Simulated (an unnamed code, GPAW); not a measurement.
# 1T-MnS2 under 1T-ZrO2, AA' in an electric field, part 3 of 3

Aim: the dipole that a field along the normal induces in 1T-MnS2 under 1T-ZrO2, AA'.

GPAW 26.7.0 and the unnamed code; unnamed-code plane waves; layer without images along its normal, relaxation of atoms and in-plane cell, with D3(BJ) dispersion (the session's first sound run).

So far. Step 4 (Field on): The dipole is now -0.0831 e Å, against -0.0038 in the run without a field. Step 5 (In a field): The dipole is now -0.0432 e Å, against -0.0038 in the run without a field.

### 8. In a field

Level of this step: GPAW, PAW setups; slab in vacuum (GPAW).

run.py reads:

```python
import json
import numpy as np
from ase import Atoms
from gpaw import GPAW, PW
from gpaw.external import ConstantElectricField

slab = Atoms(
    ['S', 'Mn', 'S', 'O', 'Zr', 'O'],
    positions=[
        [1.63778, 0.94557, 8.00000],
        [0.00000, -0.00000, 9.34630],
        [0.00000, 1.89115, 10.68101],
        [1.63778, 0.94557, 13.44190],
        [0.00000, 1.89115, 14.39530],
        [-0.00000, 0.00000, 15.35948]],
    cell=[[3.27556, -0.0, 0.0], [-1.63778, 2.83672, -0.0], [0.0, -0.0, 23.3595]],
    pbc=[True, True, False],
    magmoms=[0.0, 4.0, 0.0, 0.0, 0.0, 0.0])

slab.calc = GPAW(mode=PW(500), xc='PBE', kpts={'size': (12, 12, 1), 'gamma': True},
                 occupations={'name': 'fermi-dirac', 'width': 0.05}, nbands='140%',
                 convergence={'density': 1e-05}, maxiter=200,
                 poissonsolver={'dipolelayer': 'xy'},
                 external=ConstantElectricField(0.1, [0, 0, 1]),
                 symmetry={'tolerance': 1e-3}, txt='slab.txt')
result = {}
energy = slab.get_potential_energy()
fermi = slab.calc.get_fermi_level()
v = slab.calc.get_electrostatic_potential().mean((0, 1)) - fermi
n = slab.calc.get_pseudo_density().mean((0, 1))
L = slab.cell[2, 2]
z = np.arange(len(v)) * L / len(v)
low, high = slab.positions[:, 2].min(), slab.positions[:, 2].max()
below, above = np.interp([low - 5.8, high + 5.8], z, v)
slopes = [np.interp(x, z, np.gradient(v, z)) for x in (low - 5.8, high + 5.8)]
eps = np.array([[slab.calc.get_eigenvalues(k, s) for k in range(len(slab.calc.get_ibz_k_points()))]
                for s in range(slab.calc.get_number_of_spins())]) - fermi
top, bottom = eps[eps < 0].max(), eps[eps > 0].min()
dipole = slab.get_dipole_moment()[2]
print(f'energy {energy:.4f} eV, Fermi level {fermi:.4f} eV, dipole {dipole:.5f} e A')
print(f'potential 5.8 A off the faces, from the Fermi level: lower {below:.4f} eV, upper {above:.4f} eV')
print(f'slope of the potential there: lower {slopes[0]:.5f}, upper {slopes[1]:.5f} eV/A')
print(f'nearest levels on the mesh: {top:.4f} and {bottom:.4f} eV')
print('magnetic moment', round(slab.get_magnetic_moment(), 3))
result.update(energy=energy, fermi=fermi, dipole=dipole, below=below, above=above, slopes=slopes, edges=[top, bottom],
              z=z.tolist(), v=v.tolist(), n=n.tolist(), positions=slab.positions.tolist(),
              forces=slab.get_forces(apply_constraint=False).tolist(), moments=slab.get_magnetic_moments().tolist())
json.dump(result, open('result.json', 'w'))
```

Launch:

```console
$ OMP_NUM_THREADS=1 OPENBLAS_NUM_THREADS=1 python run.py
```

Output:

```text
energy -46.2038 eV, Fermi level -0.6527 eV, dipole 0.03672 e A
potential 5.8 A off the faces, from the Fermi level: lower 6.1741 eV, upper 5.4598 eV
slope of the potential there: lower -0.00014, upper -0.00041 eV/A
nearest levels on the mesh: -0.0717 and 0.0164 eV
magnetic moment 2.865
```

The electrostatic potential energy of an electron (without an applied field's), less the Fermi level, planar mean oscillates, so the rows of the table below give means over windows of 2 Å about each position, cut where the curve ends. Its maxima inside the range that stand out by 2 % of the span (Å: eV): 8.7: -5.74, 10.0: -6.06, 12.2: 4.98. Its minima: 8.0: -17.3, 9.3: -12.0, 10.7: -17.6, 14.4: -22.1.

Electrostatic potential energy of an electron (without an applied field's), less the Fermi level, planar mean against z; means over each step:

| z (Å) | electrostatic potential energy of an electron (without an applied field's), less the Fermi level, planar mean (eV) |
| --- | --- |
| 0 | 6.11 |
| 2 | 6.17 |
| 4 | 6.17 |
| 6 | 5.83 |
| 8 | -7.33 |
| 10 | -10.9 |
| 12 | 2.23 |
| 14 | -14.0 |
| 16 | -0.934 |
| 18 | 5.45 |
| 20 | 5.46 |
| 22 | 5.46 |

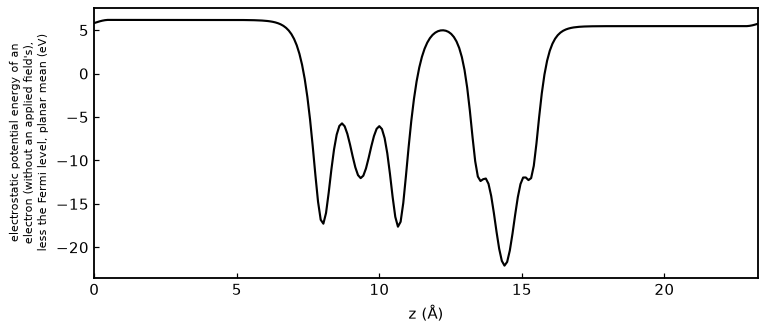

Electrostatic potential energy of an electron (without an applied field's), less the Fermi level, planar mean against z.

The dipole is now 0.0367 e Å, against -0.0038 in the run without a field.

### 9. In a field

Edit run.py of step 8 so:

```diff
@@ -23,3 +23,3 @@
                  poissonsolver={'dipolelayer': 'xy'},
-                 external=ConstantElectricField(0.1, [0, 0, 1]),
+                 external=ConstantElectricField(0.2, [0, 0, 1]),
                  symmetry={'tolerance': 1e-3}, txt='slab.txt')
```

Output:

```text
energy -46.2095 eV, Fermi level -0.7228 eV, dipole 0.07674 e A
potential 5.8 A off the faces, from the Fermi level: lower 6.6474 eV, upper 5.1538 eV
slope of the potential there: lower -0.00014, upper -0.00040 eV/A
nearest levels on the mesh: -0.0720 and 0.0166 eV
magnetic moment 2.865
```

The electrostatic potential energy of an electron (without an applied field's), less the Fermi level, planar mean oscillates, so the rows of the table below give means over windows of 2.5 Å about each position, cut where the curve ends. Its maxima inside the range that stand out by 2 % of the span (Å: eV): 0.7: 6.65, 8.7: -5.44, 10.0: -5.89, 12.2: 4.97. Its minima: 8.0: -16.9, 9.3: -11.8, 10.7: -17.5, 14.4: -22.3.

Table of electrostatic potential energy of an electron (without an applied field's), less the Fermi level, planar mean by z; means over each step:

| z (Å) | electrostatic potential energy of an electron (without an applied field's), less the Fermi level, planar mean (eV) |
| --- | --- |
| 0.0 | 6.54 |
| 2.5 | 6.65 |
| 5.0 | 6.62 |
| 7.5 | -3.15 |
| 10.0 | -9.83 |
| 12.5 | -0.201 |
| 15.0 | -11.2 |
| 17.5 | 5.03 |
| 20.0 | 5.15 |
| 22.5 | 5.19 |

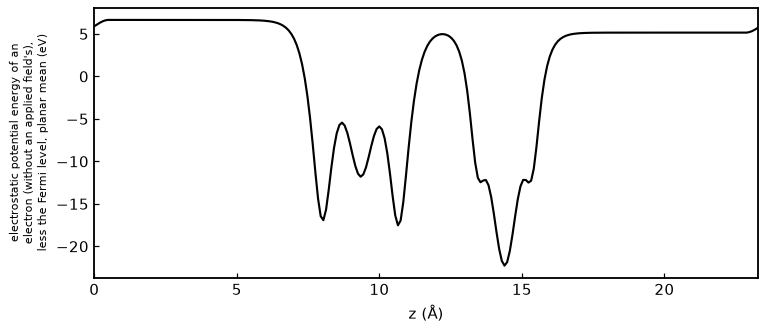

Electrostatic potential energy of an electron (without an applied field's), less the Fermi level, planar mean against z.

The dipole is now 0.0767 e Å, against -0.0038 in the run without a field.

### 10. In a field

Edit run.py of step 9 so:

```diff
@@ -23,3 +23,3 @@
                  poissonsolver={'dipolelayer': 'xy'},
-                 external=ConstantElectricField(0.2, [0, 0, 1]),
+                 external=ConstantElectricField(0.3, [0, 0, 1]),
                  symmetry={'tolerance': 1e-3}, txt='slab.txt')
```

Output:

```text
energy -46.2192 eV, Fermi level -0.7931 eV, dipole 0.11683 e A
potential 5.8 A off the faces, from the Fermi level: lower 7.1220 eV, upper 4.8478 eV
slope of the potential there: lower -0.00014, upper -0.00040 eV/A
nearest levels on the mesh: -0.0724 and 0.0169 eV
magnetic moment 2.865
```

The electrostatic potential energy of an electron (without an applied field's), less the Fermi level, planar mean oscillates, so the rows of the table below give means over windows of 1 Å about each position, cut where the curve ends. Its maxima inside the range that stand out by 2 % of the span (Å: eV): 0.7: 7.12, 8.7: -5.14, 10.0: -5.72, 12.2: 4.97. Its minima: 8.0: -16.6, 9.3: -11.6, 10.7: -17.4, 14.4: -22.4.

Table of electrostatic potential energy of an electron (without an applied field's), less the Fermi level, planar mean by z; means over each step:

| z (Å) | electrostatic potential energy of an electron (without an applied field's), less the Fermi level, planar mean (eV) |
| --- | --- |
| 0 | 6.69 |
| 1 | 7.12 |
| 2 | 7.12 |
| 3 | 7.12 |
| 4 | 7.12 |
| 5 | 7.11 |
| 6 | 6.97 |
| 7 | 3.97 |
| 8 | -11.2 |
| 9 | -8.27 |
| 10 | -8.47 |
| 11 | -8.75 |
| 12 | 4.33 |
| 13 | -1.84 |
| 14 | -16.7 |
| 15 | -14.5 |
| 16 | 0.708 |
| 17 | 4.73 |
| 18 | 4.84 |
| 19 | 4.85 |
| 20 | 4.85 |
| 21 | 4.85 |
| 22 | 4.85 |
| 23 | 5.01 |

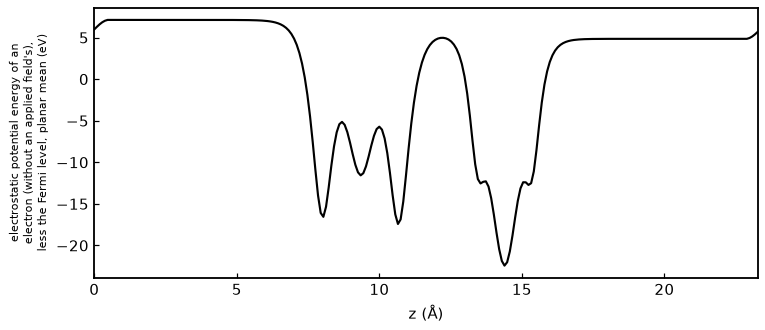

Electrostatic potential energy of an electron (without an applied field's), less the Fermi level, planar mean, plotted against z.

The dipole is now 0.117 e Å, against -0.0038 in the run without a field.

### 11. The series

The members are put on one axis.

This step: induced dipole against applied field (GPAW 26.7.0).

Dipole along the normal against field:

| field (V/Å) | dipole along the normal (e·Å) |
| --- | --- |
| -0.200 | -0.0831 |
| -0.100 | -0.0432 |
| -0.050 | -0.0232 |
| 0.000 | -0.00377 |
| 0.050 | 0.0167 |
| 0.100 | 0.0367 |
| 0.200 | 0.0767 |
| 0.300 | 0.117 |

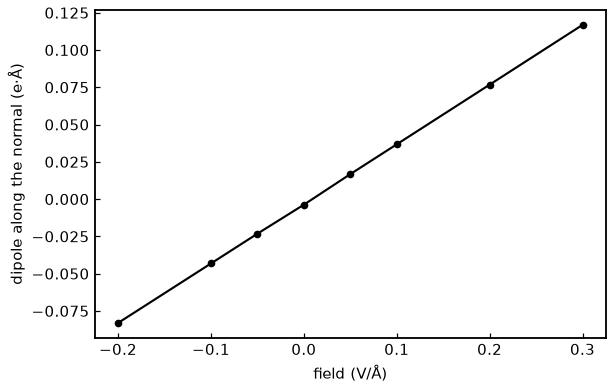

Dipole along the normal, plotted against field.

### 12. What came out

```json
{
  "work function, upper and lower face": "5.766 and 5.702 eV",
  "dipole along the normal": "-0.00377 e Å",
  "induced dipole per field": "0.400 e Å per V/Å",
  "out-of-plane polarisability per area, α/(ε0 A)": "7.79 Å"
}
```

The field induces 0.400 e Å per V/Å, a polarisable thickness α/(ε0 A) of 7.79 Å beside 7.36 Å between the outermost nuclei. A perfect conductor would give the distance between its two image planes; a dielectric of thickness t gives t(1 - 1/ε). The two faces differ by 0.064 eV, the step that the slab's dipole makes (e p/(ε0 A) gives 0.073 eV), so the dipole layer is needed. The induced dipole is linear in the field over this range. The layers' spacing was relaxed with a D3(BJ) dispersion term, which the later single points do not need. The two layers were forced onto one 1×1 cell, so each is strained from its own lattice constant, in some pairs by much; the numbers describe this forced stack. One magnetic start was tried; another order may lie lower. The layer's cell and atoms come from the relaxation; spin-orbit coupling and temperature are left out.

[Logs are printed without paths, hosts, clocks, repeated set-up lines and the standing remarks that a program may print on its own settings, such as how far it seeks lower states.]

[Hosts, paths, dates, database ids (printed as entryN), source tags and the programs' standing remarks are cut or masked in the printed files.]
